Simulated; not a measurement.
# Bands of 1T-CdCl₂ monolayer along high-symmetry lines

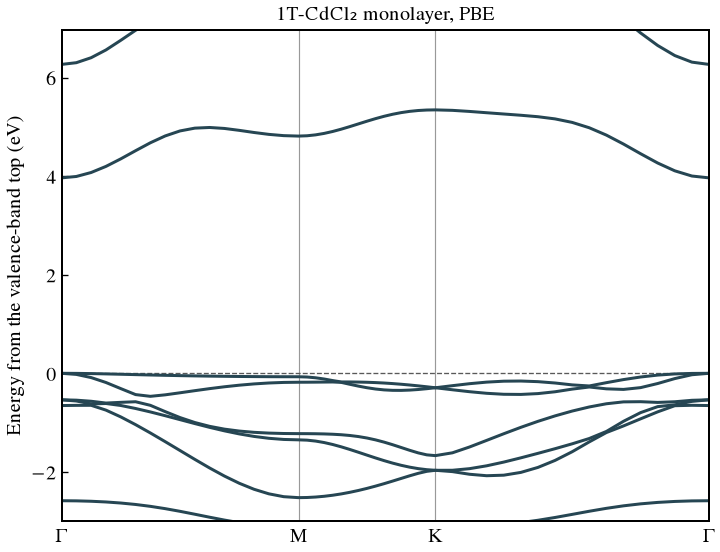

1T-CdCl₂ monolayer, a = 3.848 Å in the plane. The plot shows bands taken from a PBE calculation by the program (a plane-wave cutoff of 420 eV and 12 × 12 × 1 k-points). Zero is the top of the valence band.

Both band edges lie at Γ on this path. The gap is 3.97 eV and direct on this path, to within 0.01 eV. Gaps from PBE tend to fall short of measured ones, often by a third or more. Spin–orbit coupling isn't included.

| point | highest filled (eV) | lowest empty (eV) | difference (eV) |
| --- | --- | --- | --- |
| Γ | 0.00 | 3.97 | 3.97 |
| M | −0.07 | 4.81 | 4.88 |
| K | −0.29 | 5.34 | 5.64 |

Run time: 20 s on 2 threads of Arm Neoverse V1, shared host (SCF, bands and DOS, PBE-D3(BJ), CdCl2, 3 atoms, k-mesh 12×12×1, cutoff 420 eV).
